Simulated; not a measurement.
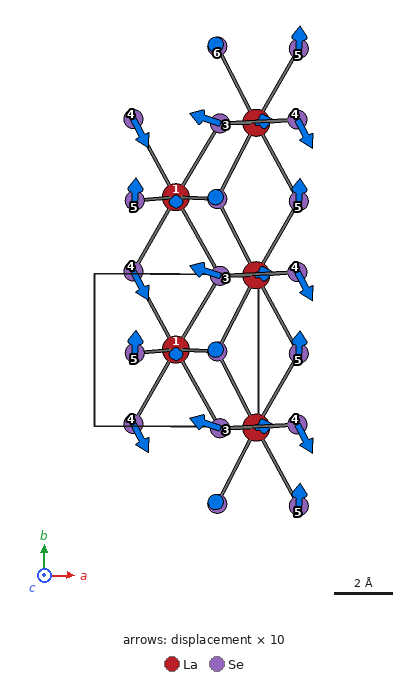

This is a relaxation of solid LaSe2 (built on the MgF2-58 type type). The starting structure is drawn; blue arrows show the displacements (the part carried along by the change of the cell is left out), magnified 10 times.

A ball-and-stick model of the cell of the calculation, repeated 1 × 2 × 1 with one cell outlined, seen along the c axis.

Case: shaken.

Theory: DFT, PBEsol, plane waves, PAW. (plane-wave cutoff 420 eV; k-point mesh 4 × 4 × 4; occupations fermi dirac; smearing width 0.05 eV; no spin polarisation; cell and atoms relaxed; force threshold 0.01 eV/Å; at most 120 steps)

### Describe the change and its energy.

After 4 accepted moves (5 points after the start) the energy has fallen by 0.226 eV per cell of the calculation. Largest force component: 0.78 eV/Å at the start, 0.00027 eV/Å at the end. Pressure: 1.49 GPa at the start and −0.01 GPa at the end. The SCF was repeated once at an unchanged geometry on a basis and grid sized afresh for the cell, which shifted the energy by 0.2 meV per cell of the calculation at most. The largest move relative to the cell is that of a Se atom, 0.12 Å along [−2 1 −1]. By element the largest moves are Se 0.12 Å, La 0.08 Å. Cell: a 5.753 → 5.931 Å (+3.1 %), b 5.347 → 5.356 Å (+0.2 %), c 5.440 → 5.356 Å (−1.5 %), α 90.3° → 90.0°, β 89.6° → 90.0°, γ 90.2° → 90.0°. Volume +1.7 %. Among the contacts that change: Se–Se 2.721 → 2.965 Å, La–Se 3.216 → 3.061 Å, La–Se 2.927 → 3.061 Å, La–Se 2.953 → 3.061 Å. Among the angles between lasting bonds that change: La–Se–La 129.8° → 122.1°, La–Se–Se 123.6° → 119.0°, La–Se–La 99.2° → 103.5°. The space group (tolerance 0.01 Å) goes from P1 (No. 1) to I4/mmm (No. 139).

The PBEsol relaxation behind this (6 atoms in its input) took 64 s on 2 threads of Intel Xeon Platinum 8488C (Sapphire Rapids), with a peak memory of 0.6 GiB. The command was `dft run input.yaml --threads 2 --pin off --max-ram 2211MiB --backend cpu --events-out ev --progress --plain --runs-dir out`. The host was shared, so the time is rough. The program was a development build.
